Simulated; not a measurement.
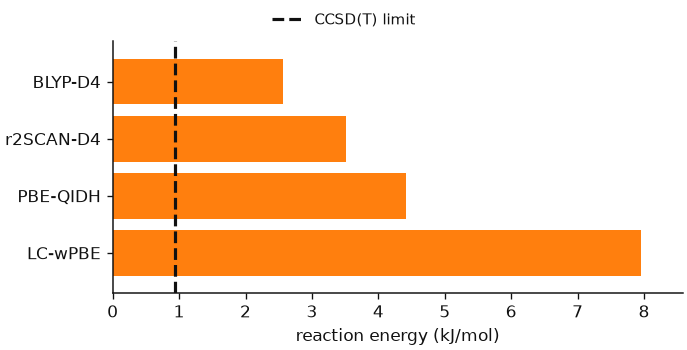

Electronic reaction energy of CH₆InNO ([CH3][In]([NH2])[OH]) + CH₄O (CO) → C₂H₈InNO (C[O][In]([CH3])[NH2]) + H₂O (O) (SMILES in brackets) at several levels (functionals in def2-TZVPP unless a basis is named), isolated molecules at PBE0-D4 triple-zeta geometries, minima by their frequencies, no zero-point or thermal terms. The line is frozen-core CCSD(T) at the basis limit (MP2 extrapolated from triple and quadruple zeta, plus CCSD(T) less MP2 in a smaller set). PBE-QIDH holds a correlation term that converges slowly with the basis, so part of the distance to the limit is basis error. No dispersion term is added to PBE-QIDH and LC-wPBE. Core potentials past Kr.

### Which level comes closest to the line (CCSD(T) limit), and which misses most?

Closest BLYP-D4 (2.6 kJ/mol), against 0.9 kJ/mol; farthest LC-wPBE (8.0 kJ/mol).

### Give the values.

```tsv
level	kJ/mol	less CCSD(T) limit
BLYP-D4	2.6	1.6
r2SCAN-D4	3.5	2.6
PBE-QIDH	4.4	3.5
LC-wPBE	8.0	7.0
CCSD(T) limit	0.9	0.0
```

Caveats: outer-core shells are correlated without core-valence functions, which makes the correlated values less sure; spin-orbit coupling is left out, and with In it can shift these values; one conformer of each flexible molecule.
